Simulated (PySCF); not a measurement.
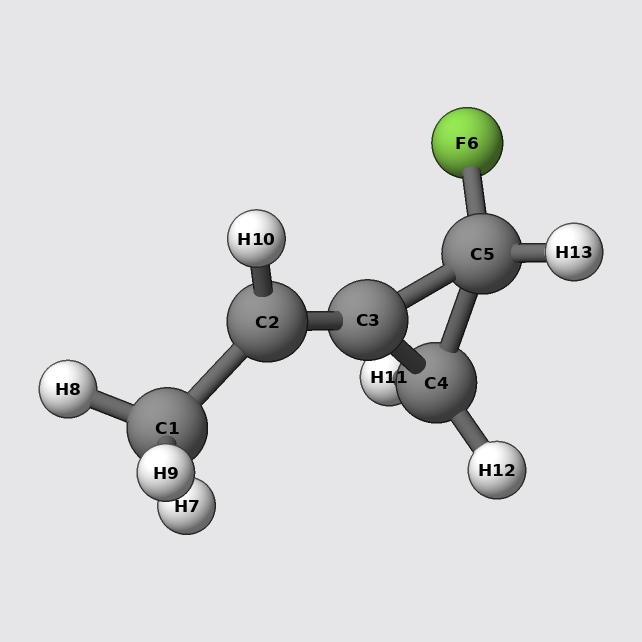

Computed geometry: PBE0-D3(BJ)/def2-SVP optimisation. No frequency run is at hand to confirm it as a minimum. Level of theory: GIAO PBE0/pcSseg-1 NMR shielding, non-relativistic, IEF-PCM methanol (PySCF 2.14.0). Principal shieldings σ11 ≤ σ22 ≤ σ33, span Ω = σ33 − σ11, skew κ = 3(σiso − σ22)/Ω.

Give the shielding tensors of the F atoms.

```tsv
atom	σ11	σ22	σ33	σiso	Ω	κ
F6	358.7	403.4	461.4	407.8	102.7	0.13
```

Shieldings and span in ppm.

Timing: the PBE0/pcSseg-1 NMR shielding run behind this (13 atoms in its input) took 8.6 s of wall time on one thread (processor not recorded).
